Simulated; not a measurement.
**AlH5N (doublet): density, localisation and related maps**

The calculation's input:

```
crystal:
  periodic: [false, false, false]
  atoms:
    - { symbol: Al, position_ang: [0.013864, -0.029451, 0.726091] }
    - { symbol: H, position_ang: [0.587376, -1.429532, 1.366625] }
    - { symbol: H, position_ang: [1.147531, 0.728213, -0.173085] }
    - { symbol: H, position_ang: [-1.430932, -0.026239, 0.053143] }
    - { symbol: "N", position_ang: [-0.139187, 0.372896, 2.530834] }
    - { symbol: H, position_ang: [-0.802359, -0.165446, 3.111191] }
    - { symbol: H, position_ang: [0.623707, 0.54956, 3.2052] }
magnetization:
  spin_polarized: true
  initial_magnetization: 1
basis:
  gaussian: { orbitals: def2-SVP }
hamiltonian:
  xc: { name: BHLYP }
  dispersion: d4
relax:
  f_tol: 0.03
  max_steps: 50
output:
  orbitals: {}
```

Command:

```sh
dft run input.yaml --threads 1 --pin off --max-ram 2048MiB --backend cpu --events-out ev --progress --plain --runs-dir out
```

The fields are those of the run's last geometry, not of the input's.

Level of theory: UKS BHLYP-D4/def2-SVP.

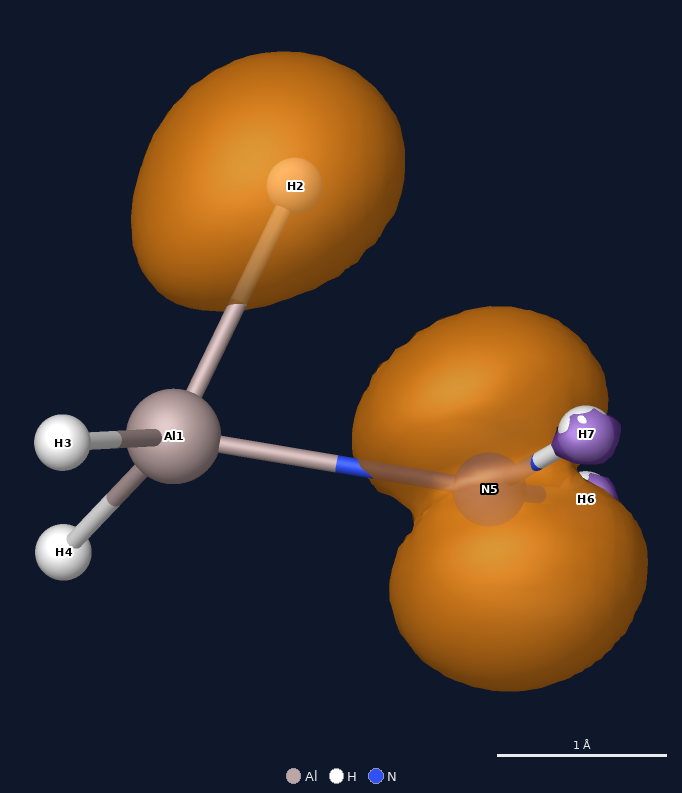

Figure 1. Isosurfaces of the spin density at +0.04 (orange) and −0.04 e/Å³ (purple), seen from one side.

> Describe the spin distribution.

The unpaired spin (1 electron) lies mostly on N5 (about 0.6) and H2 (about 0.3), in electrons by Hirshfeld's partition.

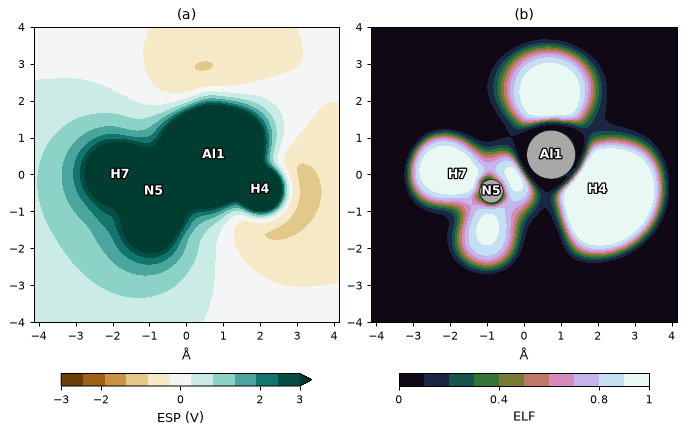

Figure 2. (a) molecular electrostatic potential; (b) electron localisation function on the plane of atoms Al1, N5 and H7. Grey discs cover the atomic cores in the ELF map.

> Interpret the plot.

- The plane passes through Al, H and N nuclei.
- Al–N (1.90 Å): the ELF peaks at about 0.95 in the valence shell of N, 0.7 Å from its nucleus, and is about 0.65 at the midpoint.
- N–H (1.01 Å): the ELF climbs to about 1 towards the hydrogen, as it does in any bond to H; an ordinary covalent bond to hydrogen.
- Al–H (1.58 Å): the ELF climbs to about 1 towards the hydrogen.
- In this plane, outside the dense part of the molecule, the potential is most negative (−0.9 V) near H4.

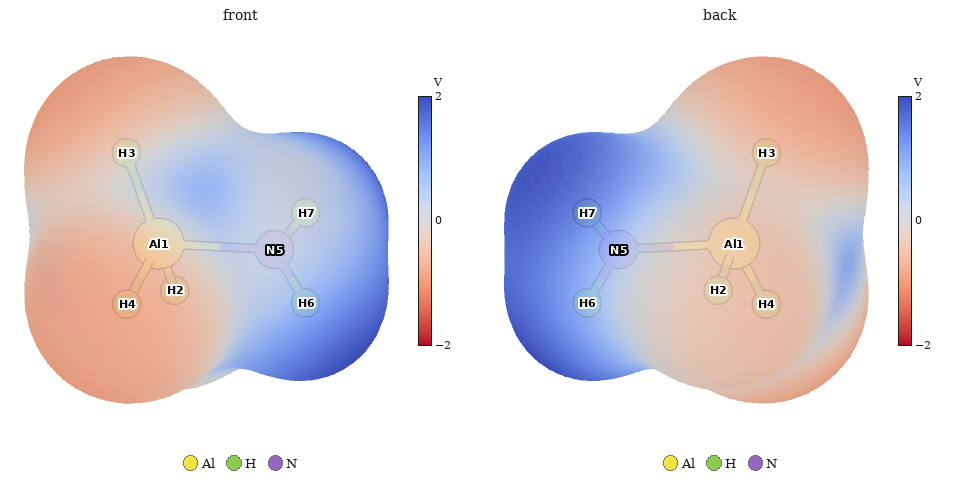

Figure 3. The electrostatic potential painted on the density surface at 0.001 e/bohr³, seen from the front and from behind; red is negative and blue positive.

> Which sites attract a positive test charge, and which a negative one?

A positive charge is drawn to the negative regions and a negative charge to the positive ones. The most negative region (about −0.9 V, or −21 kcal/mol for a unit charge) lies over H3 and H4, the most positive (about +1.9 V, or +44 kcal/mol for a unit charge) over H6 and H7.

The BHLYP-D4/def2-SVP relaxation behind this (7 atoms in its input) took 12 s (wall time) on one thread of Arm Neoverse V2, with a peak memory of 0.13 GiB. The host was shared with other jobs. The program was a development build.
